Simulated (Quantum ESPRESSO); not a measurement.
# Hf(0001), 5 layers against a metal electrode, stepped through the charge of the slab, part 2 of 4

Aim: how the results for Hf(0001), 5 layers against a metal electrode change with the charge of the slab.

Quantum ESPRESSO 7.5; plane-wave DFT, PBE, GBRV ultrasoft pseudopotentials.

So far. Step 2 (Variable-cell relaxation of the reference):  The last row is no step: it is a fresh SCF in the final cell with a new plane-wave basis, -0 meV from the row before.

### 3. Relaxation with pw.x of the reference

What the set-up leaves free in this member is relaxed.

System of this step: Hf(0001), 5 layers. The cell holds 5 atoms: 5 Hf. Its edges and angles: a = 3.209 Å, b = 3.209 Å, c = 25.166 Å, α = 90.0°, β = 90.0°, γ = 60.0°. It derives from Hf. Vacuum lies along c.

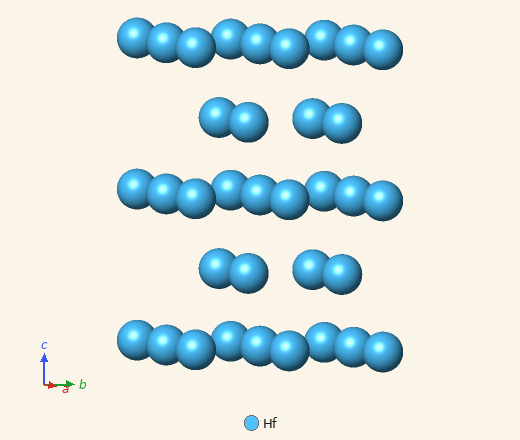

The cell of this step (hafnium blue). 2×2×1 cells are drawn. Some periodic images of atoms are drawn too.

ref.relax.in reads:

```
&control
  prefix = 'ref.relax'
  outdir = './out'
  pseudo_dir = './pseudo'
  nstep = 40
  forc_conv_thr = 0.001
  calculation = 'relax'
/
&system
  ibrav = 0
  nat = 5
  ntyp = 1
  ecutwfc = 40
  ecutrho = 200
  occupations = 'smearing'
  smearing = 'mv'
  degauss = 0.02
/
&electrons
  conv_thr = 1e-08
  mixing_beta = 0.4
  electron_maxstep = 120
  mixing_mode = 'local-TF'
/
&ions
/
ATOMIC_SPECIES
  Hf  178.4900  hf_pbe_v1.uspp.F.UPF
CELL_PARAMETERS angstrom
  3.20854030100000 0.00000000000000 0.00000000000000
  1.60427015050000 2.77867740973217 0.00000000000000
  0.00000000000000 0.00000000000000 25.16570883125189
ATOMIC_POSITIONS crystal
  Hf  0.000000000000 0.000000000000 0.298509838884
  Hf  0.666666666700 0.666666666700 0.399254919442
  Hf  0.000000000000 0.000000000000 0.500000000000 0 0 0
  Hf  0.666666666700 0.666666666700 0.600745080558
  Hf  0.000000000000 0.000000000000 0.701490161116
K_POINTS automatic
  12 12 1 0 0 0
```

Run with:

```console
OMP_NUM_THREADS=1 mpirun -n 4 pw.x -nk 4 -in ref.relax.in > ref.relax.out
```

What it wrote:

```text
[banner, memory and clock lines left out]
Program PWSCF v.7.5 starts

          URL

     Message from routine setup:
     using ibrav=0 with symmetry is DISCOURAGED, use correct ibrav instead

     G-vector sticks info

     bravais-lattice index     =            0
     lattice parameter (alat)  =       6.0633  a.u.
     unit-cell volume          =    1514.0890 (a.u.)^3
     number of atoms/cell      =            5
     number of atomic types    =            1
     number of electrons       =        60.00
     number of Kohn-Sham states=           36
     kinetic-energy cutoff     =      40.0000  Ry
     charge density cutoff     =     200.0000  Ry
     scf convergence threshold =      1.0E-08
     mixing beta               =       0.4000
     number of iterations used =            8  local-TF  mixing
     energy convergence thresh.=      1.0E-04
     force convergence thresh. =      1.0E-03
     Exchange-correlation= SLA  PW   PBE  PBE
                           (   1   4   3   4   0   0   0)
     nstep                     =           40

     celldm(1)=   6.063262  celldm(2)=   0.000000  celldm(3)=   0.000000
     celldm(4)=   0.000000  celldm(5)=   0.000000  celldm(6)=   0.000000

     crystal axes: (cart. coord. in units of alat)
               a(1) = (   1.000000   0.000000   0.000000 )
               a(2) = (   0.500000   0.866025   0.000000 )
               a(3) = (   0.000000   0.000000   7.843351 )

     reciprocal axes: (cart. coord. in units 2 pi/alat)
               b(1) = (  1.000000 -0.577350  0.000000 )
               b(2) = (  0.000000  1.154701  0.000000 )
               b(3) = (  0.000000  0.000000  0.127497 )

     PseudoPot. # 1 for Hf read from file:
     ./pseudo/hf_pbe_v1.uspp.F.UPF
     Pseudo is Ultrasoft + core correction, Zval = 12.0
     Generated by new atomic code, or converted to UPF format
     Using radial grid of  921 points,  8 beta functions with:
                l(1) =   0
                l(2) =   0
                l(3) =   0
                l(4) =   1
                l(5) =   1
                l(6) =   2
                l(7) =   2
                l(8) =   3
     Q(r) pseudized with  6 coefficients,  rinner =    1.200   1.200   1.200
                                                       1.200   1.200   1.200
                                                       1.200

     atomic species   valence    mass     pseudopotential
     Hf               12.00   178.49000     Hf( 1.00)

     12 Sym. Ops. (no inversion) found

   Cartesian axes

     site n.     atom                  positions (alat units)
         1        Hf     tau(   1) = (   0.0000000   0.0000000   2.3413175  )
         2        Hf     tau(   2) = (   1.0000000   0.5773503   3.1314966  )
         3        Hf     tau(   3) = (   0.0000000   0.0000000   3.9216757  )
         4        Hf     tau(   4) = (   1.0000000   0.5773503   4.7118547  )
         5        Hf     tau(   5) = (   0.0000000   0.0000000   5.5020338  )

     number of k points=    19  Marzari-Vanderbilt smearing, width (Ry)=  0.0200
                       cart. coord. in units 2pi/alat
        k(    1) = (   0.0000000   0.0000000   0.0000000), wk =   0.0138889
        k(    2) = (   0.0000000   0.0962250   0.0000000), wk =   0.0833333
        k(    3) = (   0.0000000   0.1924501   0.0000000), wk =   0.0833333
        k(    4) = (   0.0000000   0.2886751   0.0000000), wk =   0.0833333
        k(    5) = (   0.0000000   0.3849002   0.0000000), wk =   0.0833333
        k(    6) = (   0.0000000   0.4811252   0.0000000), wk =   0.0833333
        k(    7) = (   0.0000000  -0.5773503   0.0000000), wk =   0.0416667
        k(    8) = (   0.0833333   0.1443376   0.0000000), wk =   0.0833333
        k(    9) = (   0.0833333   0.2405626   0.0000000), wk =   0.1666667
        k(   10) = (   0.0833333   0.3367877   0.0000000), wk =   0.1666667
        k(   11) = (   0.0833333   0.4330127   0.0000000), wk =   0.1666667
        k(   12) = (   0.0833333  -0.6254628   0.0000000), wk =   0.1666667
        k(   13) = (   0.1666667   0.2886751   0.0000000), wk =   0.0833333
        k(   14) = (   0.1666667   0.3849002   0.0000000), wk =   0.1666667
        k(   15) = (   0.1666667  -0.6735753   0.0000000), wk =   0.1666667
        k(   16) = (   0.1666667  -0.5773503   0.0000000), wk =   0.0833333
        k(   17) = (   0.2500000  -0.7216878   0.0000000), wk =   0.0833333
        k(   18) = (   0.2500000  -0.6254628   0.0000000), wk =   0.1666667
        k(   19) = (   0.3333333  -0.5773503   0.0000000), wk =   0.0277778

     Dense  grid:    72461 G-vectors     FFT dimensions: (  27,  27, 216)

     Smooth grid:    51719 G-vectors     FFT dimensions: (  25,  25, 192)

     Check: negative core charge=   -0.000020

     Initial potential from superposition of free atoms

     starting charge      50.0000, renormalised to      60.0000

     negative rho (up, down):  6.359E-01 0.000E+00
     Starting wfcs are   65 randomized atomic wfcs

     per-process dynamical memory:    70.2 Mb

     Self-consistent Calculation

     iteration #  1     ecut=    40.00 Ry     beta= 0.40
     Davidson diagonalization with overlap
     ethr =  1.00E-02,  avg # of iterations =  6.6

     negative rho (up, down):  5.799E-01 0.000E+00

     total energy              =    -794.45737552 Ry
     estimated scf accuracy    <      86.81350282 Ry

     iteration #  2     ecut=    40.00 Ry     beta= 0.40
     Davidson diagonalization with overlap
     ethr =  1.00E-02,  avg # of iterations =  4.0

     negative rho (up, down):  4.956E-01 0.000E+00

     total energy              =    -796.44135841 Ry
     estimated scf accuracy    <       7.24548456 Ry

     iteration #  3     ecut=    40.00 Ry     beta= 0.40
     Davidson diagonalization with overlap
     ethr =  1.00E-02,  avg # of iterations =  1.2

     negative rho (up, down):  4.601E-01 0.000E+00

     total energy              =    -793.94611965 Ry
     estimated scf accuracy    <       3.84468596 Ry

     iteration #  4     ecut=    40.00 Ry     beta= 0.40
     Davidson diagonalization with overlap
     ethr =  6.41E-03,  avg # of iterations =  2.3

     negative rho (up, down):  4.587E-01 0.000E+00

     total energy              =    -794.68235741 Ry
     estimated scf accuracy    <       0.25410600 Ry

     iteration #  5     ecut=    40.00 Ry     beta= 0.40
     Davidson diagonalization with overlap
     c_bands:  2 eigenvalues not converged
     ethr =  4.24E-04,  avg # of iterations =  8.1

     negative rho (up, down):  4.996E-01 0.000E+00

     total energy              =    -794.69789560 Ry
[...]
-24.9991 -24.9906 -24.9756 -24.9704   1.3648   1.7607   2.4220   3.1091
     3.7023   3.9369   4.0649   4.2567   4.4697   4.7243   4.7649   5.5444
     5.7475   6.0977   6.3950   6.6359

          k = 0.1667-0.6736 0.0000 (  6495 PWs)   bands (ev):

   -56.8069 -56.8069 -56.5622 -56.4319 -56.4316 -25.7082 -25.7061 -25.6316
   -25.6267 -25.4616 -25.4282 -25.3993 -25.3650 -25.2462 -25.1620 -25.1576
   -25.0284 -25.0207 -25.0018 -24.9804   2.1703   2.3341   2.7052   3.0209
     3.4071   3.7935   4.0186   4.2158   4.5889   5.0095   5.2296   5.6581
     5.6923   5.9399   6.3249   6.3587

          k = 0.1667-0.5774 0.0000 (  6484 PWs)   bands (ev):

   -56.8048 -56.8048 -56.5601 -56.4300 -56.4298 -25.7277 -25.7268 -25.6374
   -25.6329 -25.4786 -25.4311 -25.4149 -25.3686 -25.2636 -25.1752 -25.1647
   -25.0400 -25.0316 -25.0122 -24.9840   2.4336   2.5123   2.8865   2.9562
     3.2211   3.7515   4.0256   4.2253   4.5819   5.0780   5.5093   5.6301
     5.7577   5.8562   6.3316   6.3492

          k = 0.2500-0.7217 0.0000 (  6516 PWs)   bands (ev):

   -56.8069 -56.8069 -56.5622 -56.4319 -56.4316 -25.6806 -25.6758 -25.6172
   -25.6075 -25.4780 -25.4686 -25.3972 -25.3562 -25.2430 -25.1743 -25.1605
   -25.0512 -25.0386 -25.0052 -24.9782   2.2893   2.5181   2.9010   3.2406
     3.8278   3.9489   4.0494   4.3725   4.4493   4.7101   4.8638   5.3581
     5.6012   5.7701   6.1745   6.3243

          k = 0.2500-0.6255 0.0000 (  6522 PWs)   bands (ev):

   -56.8036 -56.8036 -56.5589 -56.4289 -56.4288 -25.6787 -25.6752 -25.6192
   -25.6090 -25.5219 -25.5134 -25.4113 -25.3469 -25.2883 -25.1920 -25.1864
   -25.0947 -25.0541 -25.0272 -24.9812   2.9314   3.0112   3.2533   3.2780
     3.7300   3.9195   3.9516   4.2405   4.4915   4.9312   5.2061   5.4126
     5.4895   5.6221   5.9149   6.0150

          k = 0.3333-0.5774 0.0000 (  6528 PWs)   bands (ev):

   -56.8024 -56.8024 -56.5577 -56.4278 -56.4278 -25.6309 -25.6233 -25.6111
   -25.5982 -25.5895 -25.5879 -25.3682 -25.3530 -25.3325 -25.2088 -25.1709
   -25.1485 -25.0567 -25.0402 -24.9811   3.3594   3.5202   3.5259   3.5361
     3.6275   3.8451   3.9842   4.1332   4.1633   5.1571   5.3204   5.3713
     5.4392   5.4521   5.6749   5.8012

     the Fermi energy is     5.2597 ev

!    total energy              =    -794.67982228 Ry
     estimated scf accuracy    <          2.1E-11 Ry
     smearing contrib. (-TS)   =      -0.00060493 Ry
     internal energy E=F+TS    =    -794.67921735 Ry

     The total energy is F=E-TS. E is the sum of the following terms:
     one-electron contribution =   -2974.23506422 Ry
     hartree contribution      =    1487.60753473 Ry
     xc contribution           =    -378.39634167 Ry
     ewald contribution        =    1070.34465381 Ry

     convergence has been achieved in  13 iterations

     negative rho (up, down):  5.484E-01 0.000E+00

     Forces acting on atoms (cartesian axes, Ry/au):

     atom    1 type  1   force =    -0.00000000    0.00000000    0.00223479
     atom    2 type  1   force =     0.00000000   -0.00000000    0.00126979
     atom    3 type  1   force =     0.00000000    0.00000000    0.00000000
     atom    4 type  1   force =    -0.00000000    0.00000000   -0.00126979
     atom    5 type  1   force =    -0.00000000    0.00000000   -0.00223479

     Total force =     0.003635     Total SCF correction =     0.000015
     Energy error            =      2.0E-05 Ry
     Gradient error          =      2.2E-03 Ry/Bohr

     number of scf cycles    =   7
     number of bfgs steps    =   6

     energy             old  =    -794.6798018836 Ry
     energy             new  =    -794.6798222848 Ry

     CASE: energy            _new < energy            _old

     WARNING: bfgs curvature condition failed, Theta= 0.942
     new trust radius        =       0.0044736723 bohr
     new conv_thr            =            1.0E-10 Ry

ATOMIC_POSITIONS (crystal)
Hf              -0.0000000000        0.0000000000        0.3015662010
Hf               0.6666666667        0.6666666667        0.3963053025
Hf               0.0000000000        0.0000000000        0.5000000000    0   0   0
Hf               0.6666666667        0.6666666667        0.6036946975
Hf               0.0000000000        0.0000000000        0.6984337990

     XML data file
     NEW-OLD atomic charge density approx. for the potential

     Check: negative core charge=   -0.000019

     negative rho (up, down):  5.483E-01 0.000E+00

     per-process dynamical memory:    96.5 Mb

     Self-consistent Calculation

     iteration #  1     ecut=    40.00 Ry     beta= 0.40
     Davidson diagonalization with overlap
     ethr =  1.00E-06,  avg # of iterations =  6.1

     negative rho (up, down):  5.483E-01 0.000E+00

     total energy              =    -794.67937529 Ry
     estimated scf accuracy    <       0.04774803 Ry

     iteration #  2     ecut=    40.00 Ry     beta= 0.40
     Davidson diagonalization with overlap
     ethr =  7.96E-05,  avg # of iterations =  1.0

     negative rho (up, down):  5.483E-01 0.000E+00

     total energy              =    -794.67973643 Ry
     estimated scf accuracy    <       0.00394742 Ry

     iteration #  3     ecut=    40.00 Ry     beta= 0.40
     Davidson diagonalization with overlap
     ethr =  6.58E-06,  avg # of iterations =  1.6

     negative rho (up, down):  5.483E-01 0.000E+00

     total energy              =    -794.67983398 Ry
     estimated scf accuracy    <       0.00004797 Ry

     iteration #  4     ecut=    40.00 Ry     beta= 0.40
     Davidson diagonalization with overlap
     ethr =  8.00E-08,  avg # of iterations =  5.6

     negative rho (up, down):  5.483E-01 0.000E+00

     total energy              =    -794.67985266 Ry
     estimated scf accuracy    <       0.00001857 Ry

     iteration #  5     ecut=    40.00 Ry     beta= 0.40
     Davidson diagonalization with overlap
     ethr =  3.09E-08,  avg # of iterations =  1.4

     negative rho (up, down):  5.483E-01 0.000E+00

     total energy              =    -794.67984915 Ry
     estimated scf accuracy    <       0.00001609 Ry

     iteration #  6     ecut=    40.00 Ry     beta= 0.40
     Davidson diagonalization with overlap
     ethr =  2.68E-08,  avg # of iterations =  2.5

     negative rho (up, down):  5.483E-01 0.000E+00

     total energy              =    -794.67984926 Ry
     estimated scf accuracy    <       0.00000720 Ry

     iteration #  7     ecut=    40.00 Ry     beta= 0.40
     Davidson diagonalization with overlap
     ethr =  1.20E-08,  avg # of iterations =  1.8

     negative rho (up, down):  5.483E-01 0.000E+00

     total energy              =    -794.67984899 Ry
     estimated scf accuracy    <       0.00001160 Ry

     iteration #  8     ecut=    40.00 Ry     beta= 0.40
     Davidson diagonalization with overlap
     ethr =  1.20E-08,  avg # of iterations =  1.7

     negative rho (up, down):  5.483E-01 0.000E+00

     total energy              =    -794.67984936 Ry
     estimated scf accuracy    <       0.00000015 Ry

     iteration #  9     ecut=    40.00 Ry     beta= 0.40
     Davidson diagonalization with overlap
     ethr =  2.54E-10,  avg # of iterations =  5.2

     negative rho (up, down):  5.483E-01 0.000E+00

     total energy              =    -794.67984936 Ry
     estimated scf accuracy    <       0.00000042 Ry

     iteration # 10     ecut=    40.00 Ry     beta= 0.40
     Davidson diagonalization with overlap
     ethr =  2.54E-10,  avg # of iterations =  2.4

     negative rho (up, down):  5.483E-01 0.000E+00

     total energy              =    -794.67984937 Ry
     estimated scf accuracy    <       0.00000002 Ry

     iteration # 11     ecut=    40.00 Ry     beta= 0.40
     Davidson diagonalization with overlap
     ethr =  3.59E-11,  avg # of iterations =  4.5

     negative rho (up, down):  5.483E-01 0.000E+00

     total energy              =    -794.67984937 Ry
     estimated scf accuracy    <       0.00000005 Ry

     iteration # 12     ecut=    40.00 Ry     beta= 0.40
     Davidson diagonalization with overlap
     ethr =  3.59E-11,  avg # of iterations =  1.0
```

Elapsed: 5.4 min, on 4 MPI ranks of Intel Xeon Platinum 8375C at 2.90GHz (Ice Lake), shared host; peak memory 0.93 GiB.

Relaxation path:

```
step  energy less that of the first step (eV)  largest force (eV/Å)
   1                                   0.0000                0.7282
   2                                  -0.0346                0.6006
   3                                  -0.0656                0.4536
   4                                  -0.0975                0.2467
   5                                  -0.1084                0.0957
   6                                  -0.1089                0.0536
   7                                  -0.1092                0.0575
   8                                  -0.1096                0.0563
   9                                  -0.1101                0.0495
  10                                  -0.1106                0.0357
  11                                  -0.1110                0.0131
```

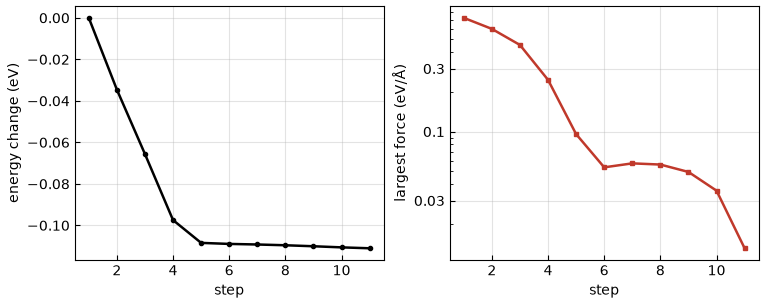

Energy and largest force along the relaxation.

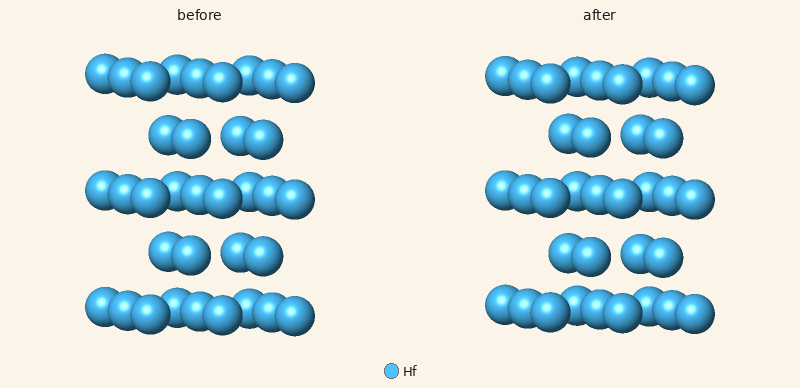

The structure before and after the relaxation, drawn at the same scale.

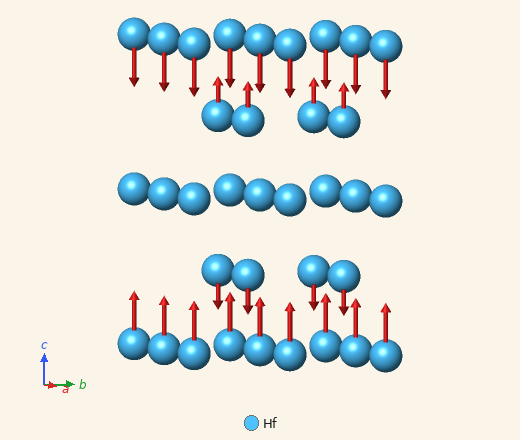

Displacements in the relaxation, exaggerated; the longest in the cell stands for 0.09 Å. 2×2×1 cells are drawn. Some periodic images of atoms are drawn too.

The atoms that moved most (Å):

```
atom     dx     dy      dz  length
 Hf5  0.000  0.000  -0.094   0.094
 Hf1  0.000  0.000   0.094   0.094
 Hf4  0.000  0.000   0.062   0.062
 Hf2  0.000  0.000  -0.062   0.062
```

The relaxation lowers the energy by 22 meV an atom. On the free atoms the largest force ends at 0.013 eV/Å.

Numbers from this step:

| Property | Result |
| --- | --- |
| free energy | -10812.1716 eV |
| Fermi energy | 5.256 eV |

(Part 2 of 4 ends here.)

[Logs are printed without paths, hosts, clocks, repeated set-up lines and the standing remarks that a program may print on its own settings, such as how far it seeks lower states.]

[Hosts, paths, dates, database ids (printed as entryN), source tags and the programs' standing remarks are cut or masked in the printed files.]

[Maps of the electrostatic potential energy from the unnamed code leave out the sawtooth potential of an applied field or a dipole correction, so their vacuum need not be flat; planar profiles and work functions include it.]
